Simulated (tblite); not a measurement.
# Geometry relaxation of C4H12BrPSi2

System: C4H12BrPSi2, SMILES P[SiH2][SiH2][C@H]1C[C@@H]1CBr.
Method: GFN2-xTB geometry optimisation, gas phase (tblite 0.8.0).

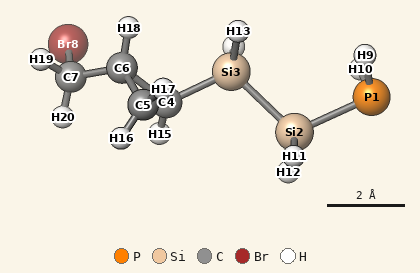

The input geometry (ball-and-stick view, seen at a tilt; atoms are numbered from 1 in the order of the input).

## Summary

```tsv
quantity	value
outcome	converged
total energy	−672.2821 eV
hardware	1 CPU thread, shared host
wall time	0.78 s
peak memory	0.22 GiB
```

## Input
```
{"job": {"xc": "GFN2-xTB", "basis": "xTB", "kind": "relax"}, "charge": 0, "multiplicity": 1}
P      4.462800     0.434200     1.184000
Si     2.666200     1.063000    -0.000400
Si     0.788500    -0.086800     0.685700
C     -0.720200     0.476800    -0.316100
C     -1.084100    -0.263100    -1.566500
C     -1.932800    -0.442700    -0.338400
C     -3.306800     0.126300    -0.288600
Br    -3.787600     0.460800     1.574400
H      4.278200    -0.964500     1.074400
H      3.869600     0.537200     2.475300
H      2.954800     0.790200    -1.427100
H      2.485500     2.519500     0.196500
H      0.976200    -1.545800     0.513400
H      0.538400     0.161600     2.125000
H     -0.895400     1.547800    -0.271000
H     -1.487400     0.323200    -2.384700
H     -0.491700    -1.107500    -1.901000
H     -1.884200    -1.423000     0.141000
H     -4.041800    -0.579300    -0.677100
H     -3.393200     1.080900    -0.802000
```

The first line tells a small driver script what to run in tblite; the rest is the geometry in Å.

Command:
```bash
OMP_NUM_THREADS=1 python <driver script> task.json out
```

## Log
```
step      E/eV     max force
  0    -672.15004    0.989
  1    -672.18748    0.531
  2    -672.22062    0.417
  3    -672.23298    0.473
  4    -672.24987    0.273
  5    -672.25530    0.190
  6    -672.26058    0.165
  7    -672.26490    0.210
  8    -672.26863    0.154
  9    -672.27108    0.097
 10    -672.27315    0.114
 11    -672.27527    0.137
 12    -672.27700    0.112
 13    -672.27792    0.060
 14    -672.27834    0.048
 15    -672.27860    0.043
 16    -672.27882    0.039
 17    -672.27882    0.039
 18    -672.27891    0.023
 19    -672.27904    0.026
 20    -672.27911    0.029
 21    -672.27929    0.033
 22    -672.27941    0.026
 23    -672.27953    0.023
 24    -672.27963    0.024
 25    -672.27975    0.027
 26    -672.27986    0.027
 27    -672.27997    0.030
 28    -672.28008    0.031
 29    -672.28021    0.029
 30    -672.28034    0.033
 31    -672.28044    0.021
 32    -672.28051    0.020
 33    -672.28057    0.018
 34    -672.28063    0.022
 35    -672.28071    0.023
 36    -672.28079    0.018
 37    -672.28085    0.015
 38    -672.28091    0.020
 39    -672.28098    0.023
 40    -672.28106    0.026
 41    -672.28115    0.024
 42    -672.28124    0.022
 43    -672.28131    0.018
 44    -672.28136    0.016
 45    -672.28140    0.017
 46    -672.28144    0.017
 47    -672.28149    0.020
 48    -672.28152    0.015
 49    -672.28155    0.012
 50    -672.28158    0.015
 51    -672.28161    0.019
 52    -672.28165    0.020
 53    -672.28168    0.013
 54    -672.28170    0.009
 55    -672.28171    0.009
 56    -672.28174    0.015
 57    -672.28177    0.019
 58    -672.28181    0.016
 59    -672.28184    0.012
 60    -672.28186    0.010
 61    -672.28187    0.010
 62    -672.28188    0.009
 63    -672.28190    0.009
 64    -672.28191    0.012
 65    -672.28193    0.011
 66    -672.28195    0.008
 67    -672.28196    0.006
 68    -672.28196    0.006
 69    -672.28197    0.008
 70    -672.28198    0.010
 71    -672.28200    0.011
 72    -672.28201    0.008
 73    -672.28203    0.009
 74    -672.28204    0.008
 75    -672.28205    0.008
 76    -672.28206    0.006
 77    -672.28206    0.004
 78    -672.28206    0.004
 79    -672.28207    0.006
 80    -672.28208    0.009
 81    -672.28208    0.007
 82    -672.28209    0.004
```

## Trajectory as extended XYZ (Å, eV, eV/Å), 5 of the 12 frames kept, from step=0 to step=82
```
20
Properties=species:S:1:pos:R:3:forces:R:3 step=0 energy=-672.15004
P     4.4628    0.4342    1.1840   -0.0380  -0.2080   0.4070
Si    2.6662    1.0630   -0.0004   -0.0530   0.0470  -0.1000
Si    0.7885   -0.0868    0.6857   -0.0670  -0.0680   0.2080
C    -0.7202    0.4768   -0.3161    0.1100  -0.7940   0.5800
C    -1.0841   -0.2631   -1.5665   -0.2360   0.1940  -0.1870
C    -1.9328   -0.4427   -0.3384    0.5080   0.0620  -0.3770
C    -3.3068    0.1263   -0.2886   -0.0940   0.0000  -0.0460
Br   -3.7876    0.4608    1.5744   -0.1460   0.0700   0.1570
H     4.2782   -0.9645    1.0744   -0.1050   0.5800   0.1310
H     3.8696    0.5372    2.4753    0.1780  -0.1880  -0.7100
H     2.9548    0.7902   -1.4271    0.1140   0.1520   0.2050
H     2.4855    2.5195    0.1965    0.1990  -0.1900  -0.0900
H     0.9762   -1.5458    0.5134   -0.1730   0.1320   0.0350
H     0.5384    0.1616    2.1250   -0.1120  -0.1170  -0.2000
H    -0.8954    1.5478   -0.2710   -0.2310  -0.1800  -0.1880
H    -1.4874    0.3232   -2.3847   -0.0240  -0.1090   0.0210
H    -0.4917   -1.1075   -1.9010   -0.0030   0.1860   0.1280
H    -1.8842   -1.4230    0.1410    0.2350   0.3370   0.0450
H    -4.0418   -0.5793   -0.6771   -0.0850   0.0520   0.0240
H    -3.3932    1.0809   -0.8020    0.0230   0.0440  -0.0440
20
Properties=species:S:1:pos:R:3:forces:R:3 step=22 energy=-672.27941
P     4.4929    0.4626    1.1655   -0.0150   0.0040  -0.0090
Si    2.6715    1.0559    0.0049    0.0120  -0.0030   0.0080
Si    0.7800   -0.1013    0.7126    0.0190   0.0080  -0.0030
C    -0.7261    0.4338   -0.2883    0.0050  -0.0020   0.0050
C    -1.0890   -0.2597   -1.5707    0.0170   0.0150   0.0030
C    -1.9291   -0.4656   -0.3494   -0.0110  -0.0020   0.0000
C    -3.3013    0.1244   -0.2875   -0.0240   0.0030   0.0090
Br   -3.8105    0.4915    1.5750    0.0040   0.0110  -0.0040
H     4.2585   -0.8964    1.0731    0.0140  -0.0030  -0.0070
H     3.8745    0.5324    2.3994    0.0130   0.0120   0.0070
H     3.0376    0.8316   -1.4021   -0.0060   0.0000   0.0160
H     2.5795    2.5131    0.1766    0.0020  -0.0140  -0.0020
H     0.8998   -1.5598    0.5357   -0.0010  -0.0040  -0.0030
H     0.4527    0.1072    2.1314   -0.0070  -0.0010   0.0010
H    -0.9508    1.4949   -0.2666   -0.0130  -0.0090   0.0020
H    -1.4948    0.3316   -2.3791   -0.0020  -0.0100   0.0000
H    -0.4784   -1.0856   -1.9028   -0.0010   0.0060  -0.0130
H    -1.8490   -1.4258    0.1466   -0.0020  -0.0040   0.0000
H    -4.0616   -0.5557   -0.6705   -0.0150  -0.0100  -0.0040
H    -3.3616    1.0798   -0.8070    0.0130   0.0030  -0.0050
20
Properties=species:S:1:pos:R:3:forces:R:3 step=44 energy=-672.28136
P     4.5188    0.4813    1.1506    0.0100   0.0050  -0.0030
Si    2.6696    1.0445    0.0221   -0.0090  -0.0090   0.0050
Si    0.7713   -0.1098    0.7221    0.0000  -0.0050  -0.0010
C    -0.7371    0.4259   -0.2785    0.0060  -0.0080  -0.0010
C    -1.0920   -0.2514   -1.5714   -0.0060   0.0010  -0.0040
C    -1.9404   -0.4740   -0.3579    0.0050   0.0040   0.0000
C    -3.3109    0.1222   -0.2966    0.0060  -0.0010  -0.0090
Br   -3.8044    0.5398    1.5593    0.0040   0.0010   0.0050
H     4.3098   -0.8824    1.0748   -0.0030  -0.0050  -0.0010
H     3.9372    0.5541    2.4016   -0.0050   0.0020   0.0030
H     3.0260    0.8116   -1.3857   -0.0080   0.0040   0.0000
H     2.5780    2.5020    0.1870   -0.0080  -0.0040  -0.0030
H     0.8909   -1.5674    0.5351   -0.0010   0.0000   0.0010
H     0.4351    0.0897    2.1404    0.0020   0.0000  -0.0040
H    -0.9686    1.4856   -0.2459    0.0030  -0.0130   0.0060
H    -1.4954    0.3487   -2.3743   -0.0010   0.0030  -0.0050
H    -0.4818   -1.0734   -1.9143    0.0060   0.0100   0.0090
H    -1.8657   -1.4420    0.1242    0.0040   0.0130   0.0090
H    -4.0784   -0.5621   -0.6580    0.0010   0.0000  -0.0010
H    -3.3673    1.0658   -0.8377   -0.0050   0.0000  -0.0050
20
Properties=species:S:1:pos:R:3:forces:R:3 step=59 energy=-672.28184
P     4.5233    0.4893    1.1414   -0.0020  -0.0020   0.0000
Si    2.6609    1.0343    0.0248    0.0050   0.0010   0.0020
Si    0.7681   -0.1236    0.7277    0.0010   0.0000   0.0050
C    -0.7343    0.4253   -0.2743   -0.0070  -0.0040   0.0090
C    -1.0870   -0.2455   -1.5706   -0.0020  -0.0030   0.0000
C    -1.9391   -0.4718   -0.3602   -0.0040   0.0010  -0.0040
C    -3.3102    0.1233   -0.3021    0.0020   0.0030   0.0070
Br   -3.7967    0.5606    1.5527    0.0030   0.0000  -0.0090
H     4.3233   -0.8768    1.0760   -0.0030   0.0040  -0.0020
H     3.9519    0.5658    2.3975   -0.0030   0.0020  -0.0080
H     3.0073    0.8078   -1.3866    0.0000   0.0010   0.0030
H     2.5537    2.4906    0.1910    0.0000  -0.0010  -0.0030
H     0.8822   -1.5814    0.5393   -0.0030   0.0030   0.0000
H     0.4314    0.0776    2.1452    0.0000  -0.0040   0.0030
H    -0.9617    1.4852   -0.2360   -0.0020  -0.0030   0.0050
H    -1.4883    0.3583   -2.3719    0.0020  -0.0010  -0.0030
H    -0.4737   -1.0646   -1.9142   -0.0010  -0.0040  -0.0020
H    -1.8662   -1.4396    0.1226    0.0030   0.0050  -0.0050
H    -4.0781   -0.5668   -0.6518    0.0080   0.0060   0.0000
H    -3.3719    1.0608   -0.8535    0.0040  -0.0040   0.0020
20
Properties=species:S:1:pos:R:3:forces:R:3 step=82 energy=-672.28209
P     4.5209    0.4964    1.1314    0.0040   0.0000   0.0000
Si    2.6514    1.0326    0.0240    0.0000   0.0010   0.0000
Si    0.7674   -0.1341    0.7372    0.0010   0.0000   0.0000
C    -0.7335    0.4184   -0.2642    0.0000   0.0000   0.0010
C    -1.0797   -0.2442   -1.5668   -0.0010   0.0010   0.0010
C    -1.9394   -0.4750   -0.3627   -0.0010   0.0000   0.0000
C    -3.3070    0.1279   -0.3066    0.0000   0.0010  -0.0010
Br   -3.7896    0.5779    1.5455   -0.0010  -0.0010   0.0000
H     4.3204   -0.8697    1.0727    0.0010  -0.0020   0.0000
H     3.9543    0.5782    2.3890   -0.0010   0.0020   0.0000
H     2.9902    0.8055   -1.3890    0.0000   0.0000   0.0010
H     2.5394    2.4889    0.1871   -0.0020   0.0000   0.0000
H     0.8809   -1.5908    0.5427    0.0020  -0.0030  -0.0010
H     0.4341    0.0591    2.1564    0.0000   0.0010   0.0020
H    -0.9605    1.4783   -0.2196    0.0000   0.0000  -0.0020
H    -1.4737    0.3643   -2.3683    0.0000   0.0000   0.0020
H    -0.4665   -1.0636   -1.9106   -0.0030   0.0020   0.0010
H    -1.8726   -1.4456    0.1147    0.0010   0.0000   0.0000
H    -4.0791   -0.5586   -0.6534    0.0010   0.0000   0.0000
H    -3.3626    1.0631   -0.8623    0.0010   0.0010  -0.0010
```

Hardware: one thread of Arm Neoverse V2. The machine was shared with other jobs.
